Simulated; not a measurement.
## Molecular dynamics of CH$_{8}$OSi (part 1 of 5)

The run: molecular dynamics of CH$_{8}$OSi. Method and program: RHF/def2-SVP.

It belongs to a series of runs on one base structure; here: dynamics from the highest image of the converged band. Figures and captions count atoms from 1; the log counts them from 0 in places.

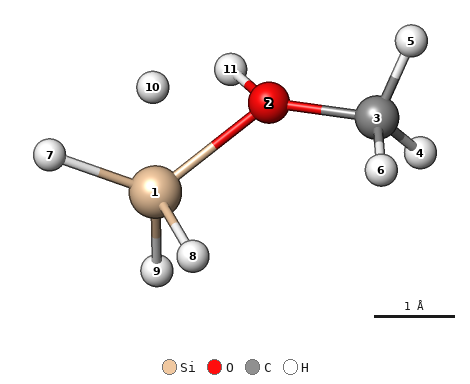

Fig. 1: The input geometry (ball-and-stick view, seen at a tilt; atoms are numbered from 1 in the order of the input).

Input
```yaml
crystal:
  periodic: [false, false, false]
  atoms:
    - { symbol: Si, position_ang: [0.078805, -0.044512, 0.065691] }
    - { symbol: O, position_ang: [-0.045119, -0.507269, 1.823468] }
    - { symbol: C, position_ang: [-1.066416, -0.388319, 2.792812] }
    - { symbol: H, position_ang: [-1.831862, -1.147008, 2.634875] }
    - { symbol: H, position_ang: [-0.62668, -0.508506, 3.779545] }
    - { symbol: H, position_ang: [-1.511052, 0.599968, 2.711826] }
    - { symbol: H, position_ang: [1.355577, 0.48319, -0.452126] }
    - { symbol: H, position_ang: [-0.727435, 1.202803, 0.29785] }
    - { symbol: H, position_ang: [-0.757251, -0.796542, -0.89357] }
    - { symbol: H, position_ang: [0.951146, -1.634766, 0.421416] }
    - { symbol: H, position_ang: [0.505288, -1.391036, 1.434616] }
basis:
  gaussian: { orbitals: def2-SVP }
hamiltonian:
  xc: hf
md:
  timestep: 0.5
  n_steps: 200
  ensemble: nve
  temperature: 100.0
  initial_velocities: maxwell_boltzmann
  seed: 3722
```

Run as:
```bash
dft run input.yaml --threads 1 --pin off --max-ram 2048MiB --backend cpu --events-out ev --progress --plain --runs-dir out
```

The program's output
```
Engine: dft, aarch64-unknown-linux-gnu
Functional definition: HF
  exchange = exact_x
  correlation = 0
919 factors; integrals over basis functions are off by at most 3.7e-4 eV
mean field evaluation 1: about -11046.8706 eV, gradient 2.3e1 eV
mean field evaluation 2: about -11046.9267 eV, gradient 2.3e1 eV
mean field evaluation 4: about -11048.4723 eV, gradient 3.7e0 eV
mean field evaluation 8: about -11048.5103 eV, gradient 1.2e-1 eV
mean field -11048.51040201 eV, -406.0252683246 hartree, gradient 1.5e-5 eV, S^2 0.000000; 0 other end points of the search recorded, 0 dependent functions left out
the calculation of the forces begins
reference -11048.51040201 eV, -406.0252683246 hartree; 18, 18 occupied and 68, 68 virtual orbitals, 919 factors
md step     0: t =     0.00 fs  T =   100.0 K  F+E_penalty+E_count = -11048.51040201 eV  E_kin = 0.116334 eV  conserved = -11048.39406801 eV  (32 SCF iters)
these checks for a lower state are left out or cut short: starts, cluster_reference, orbital_swaps, neighbouring_geometries, increment
919 factors; integrals over basis functions are off by at most 3.8e-4 eV
mean field evaluation 16: about -11048.5072 eV, gradient 1.9e-4 eV
mean field -11048.50715447 eV, -406.0251489798 hartree, gradient 1.5e-5 eV, S^2 0.000000; 0 other end points of the search recorded, 0 dependent functions left out
the calculation of the forces begins
reference -11048.50715447 eV, -406.0251489798 hartree; 18, 18 occupied and 68, 68 virtual orbitals, 919 factors
md step     1: t =     0.50 fs  T =    97.2 K  F+E_penalty+E_count = -11048.50715447 eV  E_kin = 0.113123 eV  conserved = -11048.39403167 eV  (32 SCF iters)
[... from here on the SCF iterations and repeated set-up lines of each step are left out, up to the last step ...]
md step     2: t =     1.00 fs  T =    89.7 K  F+E_penalty+E_count = -11048.49832910 eV  E_kin = 0.104402 eV  conserved = -11048.39392672 eV  (33 SCF iters)
md step     3: t =     1.50 fs  T =    78.9 K  F+E_penalty+E_count = -11048.48558750 eV  E_kin = 0.091807 eV  conserved = -11048.39378024 eV  (25 SCF iters)
md step     4: t =     2.00 fs  T =    66.7 K  F+E_penalty+E_count = -11048.47123956 eV  E_kin = 0.077609 eV  conserved = -11048.39363040 eV  (26 SCF iters)
md step     5: t =     2.50 fs  T =    55.1 K  F+E_penalty+E_count = -11048.45764820 eV  E_kin = 0.064136 eV  conserved = -11048.39351269 eV  (26 SCF iters)
md step     6: t =     3.00 fs  T =    45.8 K  F+E_penalty+E_count = -11048.44668000 eV  E_kin = 0.053234 eV  conserved = -11048.39344602 eV  (25 SCF iters)
md step     7: t =     3.50 fs  T =    39.5 K  F+E_penalty+E_count = -11048.43940694 eV  E_kin = 0.045979 eV  conserved = -11048.39342805 eV  (25 SCF iters)
md step     8: t =     4.00 fs  T =    36.7 K  F+E_penalty+E_count = -11048.43613636 eV  E_kin = 0.042696 eV  conserved = -11048.39344059 eV  (25 SCF iters)
md step     9: t =     4.50 fs  T =    37.2 K  F+E_penalty+E_count = -11048.43668795 eV  E_kin = 0.043226 eV  conserved = -11048.39346208 eV  (32 SCF iters)
md step    10: t =     5.00 fs  T =    40.6 K  F+E_penalty+E_count = -11048.44073422 eV  E_kin = 0.047256 eV  conserved = -11048.39347860 eV  (32 SCF iters)
md step    11: t =     5.50 fs  T =    46.9 K  F+E_penalty+E_count = -11048.44803242 eV  E_kin = 0.054543 eV  conserved = -11048.39348894 eV  (31 SCF iters)
md step    12: t =     6.00 fs  T =    55.8 K  F+E_penalty+E_count = -11048.45846459 eV  E_kin = 0.064961 eV  conserved = -11048.39350395 eV  (32 SCF iters)
md step    13: t =     6.50 fs  T =    67.4 K  F+E_penalty+E_count = -11048.47190113 eV  E_kin = 0.078361 eV  conserved = -11048.39353965 eV  (32 SCF iters)
md step    14: t =     7.00 fs  T =    81.1 K  F+E_penalty+E_count = -11048.48798377 eV  E_kin = 0.094375 eV  conserved = -11048.39360916 eV  (32 SCF iters)
md step    15: t =     7.50 fs  T =    96.5 K  F+E_penalty+E_count = -11048.50596308 eV  E_kin = 0.112253 eV  conserved = -11048.39371042 eV  (31 SCF iters)
md step    16: t =     8.00 fs  T =   112.6 K  F+E_penalty+E_count = -11048.52476323 eV  E_kin = 0.130948 eV  conserved = -11048.39381527 eV  (31 SCF iters)
md step    17: t =     8.50 fs  T =   128.6 K  F+E_penalty+E_count = -11048.54342947 eV  E_kin = 0.149564 eV  conserved = -11048.39386564 eV  (31 SCF iters)
md step    18: t =     9.00 fs  T =   144.6 K  F+E_penalty+E_count = -11048.56196945 eV  E_kin = 0.168175 eV  conserved = -11048.39379460 eV  (31 SCF iters)
md step    19: t =     9.50 fs  T =   162.1 K  F+E_penalty+E_count = -11048.58221471 eV  E_kin = 0.188626 eV  conserved = -11048.39358915 eV  (31 SCF iters)
md step    20: t =    10.00 fs  T =   184.4 K  F+E_penalty+E_count = -11048.60782120 eV  E_kin = 0.214469 eV  conserved = -11048.39335191 eV  (31 SCF iters)
md step    21: t =    10.50 fs  T =   214.3 K  F+E_penalty+E_count = -11048.64259716 eV  E_kin = 0.249317 eV  conserved = -11048.39328056 eV  (32 SCF iters)
md step    22: t =    11.00 fs  T =   252.8 K  F+E_penalty+E_count = -11048.68760692 eV  E_kin = 0.294089 eV  conserved = -11048.39351811 eV  (30 SCF iters)
md step    23: t =    11.50 fs  T =   296.8 K  F+E_penalty+E_count = -11048.73923629 eV  E_kin = 0.345239 eV  conserved = -11048.39399734 eV  (30 SCF iters)
md step    24: t =    12.00 fs  T =   340.3 K  F+E_penalty+E_count = -11048.79032598 eV  E_kin = 0.395856 eV  conserved = -11048.39446965 eV  (30 SCF iters)
md step    25: t =    12.50 fs  T =   377.5 K  F+E_penalty+E_count = -11048.83388717 eV  E_kin = 0.439187 eV  conserved = -11048.39470062 eV  (30 SCF iters)
md step    26: t =    13.00 fs  T =   405.7 K  F+E_penalty+E_count = -11048.86661569 eV  E_kin = 0.471992 eV  conserved = -11048.39462364 eV  (30 SCF iters)
md step    27: t =    13.50 fs  T =   426.0 K  F+E_penalty+E_count = -11048.88996093 eV  E_kin = 0.495626 eV  conserved = -11048.39433460 eV  (30 SCF iters)
md step    28: t =    14.00 fs  T =   442.5 K  F+E_penalty+E_count = -11048.90872070 eV  E_kin = 0.514723 eV  conserved = -11048.39399788 eV  (30 SCF iters)
md step    29: t =    14.50 fs  T =   459.7 K  F+E_penalty+E_count = -11048.92850153 eV  E_kin = 0.534737 eV  conserved = -11048.39376486 eV  (32 SCF iters)
md step    30: t =    15.00 fs  T =   481.0 K  F+E_penalty+E_count = -11048.95330103 eV  E_kin = 0.559563 eV  conserved = -11048.39373789 eV  (31 SCF iters)
md step    31: t =    15.50 fs  T =   507.1 K  F+E_penalty+E_count = -11048.98384674 eV  E_kin = 0.589891 eV  conserved = -11048.39395616 eV  (30 SCF iters)
md step    32: t =    16.00 fs  T =   535.2 K  F+E_penalty+E_count = -11049.01697327 eV  E_kin = 0.622595 eV  conserved = -11048.39437779 eV  (30 SCF iters)
md step    33: t =    16.50 fs  T =   560.0 K  F+E_penalty+E_count = -11049.04633926 eV  E_kin = 0.651484 eV  conserved = -11048.39485527 eV  (30 SCF iters)
md step    34: t =    17.00 fs  T =   575.7 K  F+E_penalty+E_count = -11049.06483062 eV  E_kin = 0.669693 eV  conserved = -11048.39513728 eV  (30 SCF iters)
md step    35: t =    17.50 fs  T =   579.0 K  F+E_penalty+E_count = -11049.06849653 eV  E_kin = 0.673535 eV  conserved = -11048.39496191 eV  (29 SCF iters)
md step    36: t =    18.00 fs  T =   572.6 K  F+E_penalty+E_count = -11049.06039612 eV  E_kin = 0.666112 eV  conserved = -11048.39428415 eV  (29 SCF iters)
md step    37: t =    18.50 fs  T =   565.2 K  F+E_penalty+E_count = -11049.05099926 eV  E_kin = 0.657536 eV  conserved = -11048.39346293 eV  (29 SCF iters)
md step    38: t =    19.00 fs  T =   567.0 K  F+E_penalty+E_count = -11049.05268100 eV  E_kin = 0.659601 eV  conserved = -11048.39307973 eV  (30 SCF iters)
md step    39: t =    19.50 fs  T =   582.6 K  F+E_penalty+E_count = -11049.07120395 eV  E_kin = 0.677801 eV  conserved = -11048.39340295 eV  (30 SCF iters)
md step    40: t =    20.00 fs  T =   608.3 K  F+E_penalty+E_count = -11049.10181994 eV  E_kin = 0.707712 eV  conserved = -11048.39410792 eV  (29 SCF iters)
md step    41: t =    20.50 fs  T =   635.4 K  F+E_penalty+E_count = -11049.13387654 eV  E_kin = 0.739238 eV  conserved = -11048.39463831 eV  (29 SCF iters)
md step    42: t =    21.00 fs  T =   657.0 K  F+E_penalty+E_count = -11049.15900386 eV  E_kin = 0.764296 eV  conserved = -11048.39470809 eV  (30 SCF iters)
md step    43: t =    21.50 fs  T =   671.6 K  F+E_penalty+E_count = -11049.17567069 eV  E_kin = 0.781265 eV  conserved = -11048.39440564 eV  (32 SCF iters)
md step    44: t =    22.00 fs  T =   682.7 K  F+E_penalty+E_count = -11049.18818080 eV  E_kin = 0.794189 eV  conserved = -11048.39399156 eV  (31 SCF iters)
md step    45: t =    22.50 fs  T =   695.5 K  F+E_penalty+E_count = -11049.20280478 eV  E_kin = 0.809105 eV  conserved = -11048.39369930 eV  (32 SCF iters)
md step    46: t =    23.00 fs  T =   713.8 K  F+E_penalty+E_count = -11049.22407813 eV  E_kin = 0.830421 eV  conserved = -11048.39365716 eV  (31 SCF iters)
md step    47: t =    23.50 fs  T =   738.2 K  F+E_penalty+E_count = -11049.25265059 eV  E_kin = 0.858763 eV  conserved = -11048.39388726 eV  (31 SCF iters)
md step    48: t =    24.00 fs  T =   765.5 K  F+E_penalty+E_count = -11049.28485037 eV  E_kin = 0.890527 eV  conserved = -11048.39432296 eV  (31 SCF iters)
md step    49: t =    24.50 fs  T =   789.9 K  F+E_penalty+E_count = -11049.31377055 eV  E_kin = 0.918958 eV  conserved = -11048.39481237 eV  (31 SCF iters)
md step    50: t =    25.00 fs  T =   805.1 K  F+E_penalty+E_count = -11049.33175386 eV  E_kin = 0.936625 eV  conserved = -11048.39512841 eV  (31 SCF iters)
md step    51: t =    25.50 fs  T =   807.1 K  F+E_penalty+E_count = -11049.33397954 eV  E_kin = 0.938941 eV  conserved = -11048.39503832 eV  (31 SCF iters)
md step    52: t =    26.00 fs  T =   797.3 K  F+E_penalty+E_count = -11049.32196105 eV  E_kin = 0.927495 eV  conserved = -11048.39446617 eV  (31 SCF iters)
md step    53: t =    26.50 fs  T =   782.9 K  F+E_penalty+E_count = -11049.30447601 eV  E_kin = 0.910818 eV  conserved = -11048.39365847 eV  (31 SCF iters)
md step    54: t =    27.00 fs  T =   774.1 K  F+E_penalty+E_count = -11049.29368389 eV  E_kin = 0.900576 eV  conserved = -11048.39310785 eV  (30 SCF iters)
md step    55: t =    27.50 fs  T =   777.7 K  F+E_penalty+E_count = -11049.29785433 eV  E_kin = 0.904708 eV  conserved = -11048.39314618 eV  (31 SCF iters)
md step    56: t =    28.00 fs  T =   793.3 K  F+E_penalty+E_count = -11049.31654846 eV  E_kin = 0.922924 eV  conserved = -11048.39362425 eV  (30 SCF iters)
md step    57: t =    28.50 fs  T =   815.4 K  F+E_penalty+E_count = -11049.34270335 eV  E_kin = 0.948610 eV  conserved = -11048.39409352 eV  (30 SCF iters)
md step    58: t =    29.00 fs  T =   838.0 K  F+E_penalty+E_count = -11049.36914560 eV  E_kin = 0.974907 eV  conserved = -11048.39423811 eV  (31 SCF iters)
md step    59: t =    29.50 fs  T =   859.1 K  F+E_penalty+E_count = -11049.39343108 eV  E_kin = 0.999375 eV  conserved = -11048.39405623 eV  (30 SCF iters)
md step    60: t =    30.00 fs  T =   880.6 K  F+E_penalty+E_count = -11049.41813716 eV  E_kin = 1.024401 eV  conserved = -11048.39373581 eV  (30 SCF iters)
md step    61: t =    30.50 fs  T =   906.6 K  F+E_penalty+E_count = -11049.44813026 eV  E_kin = 1.054650 eV  conserved = -11048.39347981 eV  (31 SCF iters)
md step    62: t =    31.00 fs  T =   940.4 K  F+E_penalty+E_count = -11049.48740900 eV  E_kin = 1.093992 eV  conserved = -11048.39341708 eV  (30 SCF iters)
md step    63: t =    31.50 fs  T =   982.8 K  F+E_penalty+E_count = -11049.53697756 eV  E_kin = 1.143382 eV  conserved = -11048.39359531 eV  (30 SCF iters)
md step    64: t =    32.00 fs  T =  1031.6 K  F+E_penalty+E_count = -11049.59405045 eV  E_kin = 1.200069 eV  conserved = -11048.39398183 eV  (32 SCF iters)
md step    65: t =    32.50 fs  T =  1081.5 K  F+E_penalty+E_count = -11049.65260975 eV  E_kin = 1.258156 eV  conserved = -11048.39445408 eV  (31 SCF iters)
md step    66: t =    33.00 fs  T =  1126.6 K  F+E_penalty+E_count = -11049.70543499 eV  E_kin = 1.310638 eV  conserved = -11048.39479664 eV  (32 SCF iters)
md step    67: t =    33.50 fs  T =  1162.8 K  F+E_penalty+E_count = -11049.74750208 eV  E_kin = 1.352732 eV  conserved = -11048.39477053 eV  (31 SCF iters)
md step    68: t =    34.00 fs  T =  1190.7 K  F+E_penalty+E_count = -11049.77950438 eV  E_kin = 1.385202 eV  conserved = -11048.39430269 eV  (32 SCF iters)
md step    69: t =    34.50 fs  T =  1216.3 K  F+E_penalty+E_count = -11049.80867425 eV  E_kin = 1.415009 eV  conserved = -11048.39366524 eV  (31 SCF iters)
md step    70: t =    35.00 fs  T =  1247.4 K  F+E_penalty+E_count = -11049.84452480 eV  E_kin = 1.451161 eV  conserved = -11048.39336374 eV  (31 SCF iters)
md step    71: t =    35.50 fs  T =  1287.5 K  F+E_penalty+E_count = -11049.89148604 eV  E_kin = 1.497812 eV  conserved = -11048.39367392 eV  (31 SCF iters)
md step    72: t =    36.00 fs  T =  1332.9 K  F+E_penalty+E_count = -11049.94499728 eV  E_kin = 1.550651 eV  conserved = -11048.39434661 eV  (32 SCF iters)
md step    73: t =    36.50 fs  T =  1375.6 K  F+E_penalty+E_count = -11049.99511101 eV  E_kin = 1.600235 eV  conserved = -11048.39487594 eV  (31 SCF iters)
md step    74: t =    37.00 fs  T =  1408.8 K  F+E_penalty+E_count = -11050.03388177 eV  E_kin = 1.638912 eV  conserved = -11048.39496936 eV  (30 SCF iters)
md step    75: t =    37.50 fs  T =  1431.4 K  F+E_penalty+E_count = -11050.05988540 eV  E_kin = 1.665207 eV  conserved = -11048.39467830 eV  (31 SCF iters)
md step    76: t =    38.00 fs  T =  1447.0 K  F+E_penalty+E_count = -11050.07761357 eV  E_kin = 1.683373 eV  conserved = -11048.39424009 eV  (31 SCF iters)
md step    77: t =    38.50 fs  T =  1461.4 K  F+E_penalty+E_count = -11050.09394290 eV  E_kin = 1.700062 eV  conserved = -11048.39388128 eV  (31 SCF iters)
md step    78: t =    39.00 fs  T =  1479.2 K  F+E_penalty+E_count = -11050.11455763 eV  E_kin = 1.720819 eV  conserved = -11048.39373836 eV  (32 SCF iters)
md step    79: t =    39.50 fs  T =  1502.4 K  F+E_penalty+E_count = -11050.14168736 eV  E_kin = 1.747831 eV  conserved = -11048.39385642 eV  (32 SCF iters)
md step    80: t =    40.00 fs  T =  1529.4 K  F+E_penalty+E_count = -11050.17335286 eV  E_kin = 1.779157 eV  conserved = -11048.39419555 eV  (32 SCF iters)
md step    81: t =    40.50 fs  T =  1555.4 K  F+E_penalty+E_count = -11050.20406650 eV  E_kin = 1.809443 eV  conserved = -11048.39462361 eV  (32 SCF iters)
md step    82: t =    41.00 fs  T =  1574.9 K  F+E_penalty+E_count = -11050.22707289 eV  E_kin = 1.832163 eV  conserved = -11048.39491006 eV  (31 SCF iters)
md step    83: t =    41.50 fs  T =  1584.4 K  F+E_penalty+E_count = -11050.23804074 eV  E_kin = 1.843245 eV  conserved = -11048.39479584 eV  (31 SCF iters)
md step    84: t =    42.00 fs  T =  1585.8 K  F+E_penalty+E_count = -11050.23895687 eV  E_kin = 1.844769 eV  conserved = -11048.39418818 eV  (32 SCF iters)
md step    85: t =    42.50 fs  T =  1586.7 K  F+E_penalty+E_count = -11050.23923296 eV  E_kin = 1.845861 eV  conserved = -11048.39337197 eV  (33 SCF iters)
md step    86: t =    43.00 fs  T =  1597.3 K  F+E_penalty+E_count = -11050.25114373 eV  E_kin = 1.858213 eV  conserved = -11048.39293107 eV  (31 SCF iters)
md step    87: t =    43.50 fs  T =  1622.9 K  F+E_penalty+E_count = -11050.28121459 eV  E_kin = 1.887982 eV  conserved = -11048.39323214 eV  (32 SCF iters)
md step    88: t =    44.00 fs  T =  1659.7 K  F+E_penalty+E_count = -11050.32487233 eV  E_kin = 1.930830 eV  conserved = -11048.39404206 eV  (32 SCF iters)
md step    89: t =    44.50 fs  T =  1697.7 K  F+E_penalty+E_count = -11050.36976731 eV  E_kin = 1.974992 eV  conserved = -11048.39477557 eV  (30 SCF iters)
md step    90: t =    45.00 fs  T =  1727.2 K  F+E_penalty+E_count = -11050.40435989 eV  E_kin = 2.009319 eV  conserved = -11048.39504053 eV  (30 SCF iters)
md step    91: t =    45.50 fs  T =  1744.3 K  F+E_penalty+E_count = -11050.42403892 eV  E_kin = 2.029200 eV  conserved = -11048.39483931 eV  (30 SCF iters)
md step    92: t =    46.00 fs  T =  1751.0 K  F+E_penalty+E_count = -11050.43145601 eV  E_kin = 2.037052 eV  conserved = -11048.39440376 eV  (31 SCF iters)
md step    93: t =    46.50 fs  T =  1752.9 K  F+E_penalty+E_count = -11050.43315037 eV  E_kin = 2.039168 eV  conserved = -11048.39398208 eV  (32 SCF iters)
md step    94: t =    47.00 fs  T =  1755.2 K  F+E_penalty+E_count = -11050.43564658 eV  E_kin = 2.041905 eV  conserved = -11048.39374161 eV  (32 SCF iters)
md step    95: t =    47.50 fs  T =  1761.3 K  F+E_penalty+E_count = -11050.44269636 eV  E_kin = 2.048938 eV  conserved = -11048.39375801 eV  (31 SCF iters)
md step    96: t =    48.00 fs  T =  1770.8 K  F+E_penalty+E_count = -11050.45402116 eV  E_kin = 2.060004 eV  conserved = -11048.39401738 eV  (31 SCF iters)
md step    97: t =    48.50 fs  T =  1780.4 K  F+E_penalty+E_count = -11050.46559469 eV  E_kin = 2.071193 eV  conserved = -11048.39440163 eV  (32 SCF iters)
md step    98: t =    49.00 fs  T =  1785.3 K  F+E_penalty+E_count = -11050.47164367 eV  E_kin = 2.076961 eV  conserved = -11048.39468238 eV  (31 SCF iters)
md step    99: t =    49.50 fs  T =  1782.5 K  F+E_penalty+E_count = -11050.46828207 eV  E_kin = 2.073684 eV  conserved = -11048.39459848 eV  (31 SCF iters)
md step   100: t =    50.00 fs  T =  1773.6 K  F+E_penalty+E_count = -11050.45735944 eV  E_kin = 2.063286 eV  conserved = -11048.39407305 eV  (31 SCF iters)
md step   101: t =    50.50 fs  T =  1765.5 K  F+E_penalty+E_count = -11050.44726263 eV  E_kin = 2.053845 eV  conserved = -11048.39341784 eV  (32 SCF iters)
md step   102: t =    51.00 fs  T =  1766.3 K  F+E_penalty+E_count = -11050.44798401 eV  E_kin = 2.054802 eV  conserved = -11048.39318230 eV  (31 SCF iters)
md step   103: t =    51.50 fs  T =  1778.9 K  F+E_penalty+E_count = -11050.46303147 eV  E_kin = 2.069417 eV  conserved = -11048.39361406 eV  (32 SCF iters)
md step   104: t =    52.00 fs  T =  1797.9 K  F+E_penalty+E_count = -11050.48588086 eV  E_kin = 2.091517 eV  conserved = -11048.39436391 eV  (31 SCF iters)
md step   105: t =    52.50 fs  T =  1813.9 K  F+E_penalty+E_count = -11050.50504446 eV  E_kin = 2.110188 eV  conserved = -11048.39485676 eV  (31 SCF iters)
md step   106: t =    53.00 fs  T =  1820.4 K  F+E_penalty+E_count = -11050.51260752 eV  E_kin = 2.117789 eV  conserved = -11048.39481826 eV  (31 SCF iters)
md step   107: t =    53.50 fs  T =  1817.4 K  F+E_penalty+E_count = -11050.50863945 eV  E_kin = 2.114264 eV  conserved = -11048.39437533 eV  (34 SCF iters)
md step   108: t =    54.00 fs  T =  1810.1 K  F+E_penalty+E_count = -11050.49962521 eV  E_kin = 2.105800 eV  conserved = -11048.39382473 eV  (31 SCF iters)
md step   109: t =    54.50 fs  T =  1805.7 K  F+E_penalty+E_count = -11050.49402673 eV  E_kin = 2.100607 eV  conserved = -11048.39341961 eV  (32 SCF iters)
md step   110: t =    55.00 fs  T =  1809.4 K  F+E_penalty+E_count = -11050.49824535 eV  E_kin = 2.104950 eV  conserved = -11048.39329490 eV  (32 SCF iters)
md step   111: t =    55.50 fs  T =  1823.1 K  F+E_penalty+E_count = -11050.51433282 eV  E_kin = 2.120857 eV  conserved = -11048.39347616 eV  (32 SCF iters)
md step   112: t =    56.00 fs  T =  1844.3 K  F+E_penalty+E_count = -11050.53950197 eV  E_kin = 2.145605 eV  conserved = -11048.39389666 eV  (32 SCF iters)
md step   113: t =    56.50 fs  T =  1867.8 K  F+E_penalty+E_count = -11050.56725936 eV  E_kin = 2.172871 eV  conserved = -11048.39438877 eV  (33 SCF iters)
md step   114: t =    57.00 fs  T =  1887.2 K  F+E_penalty+E_count = -11050.59014708 eV  E_kin = 2.195447 eV  conserved = -11048.39470056 eV  (33 SCF iters)
```

Run time: a run of the calculation behind this (11 atoms in its input) took 3.7 min of wall time on one thread of Arm Neoverse V1, with a peak memory of 0.14 GiB. The host was shared with other jobs. The program was a development build.
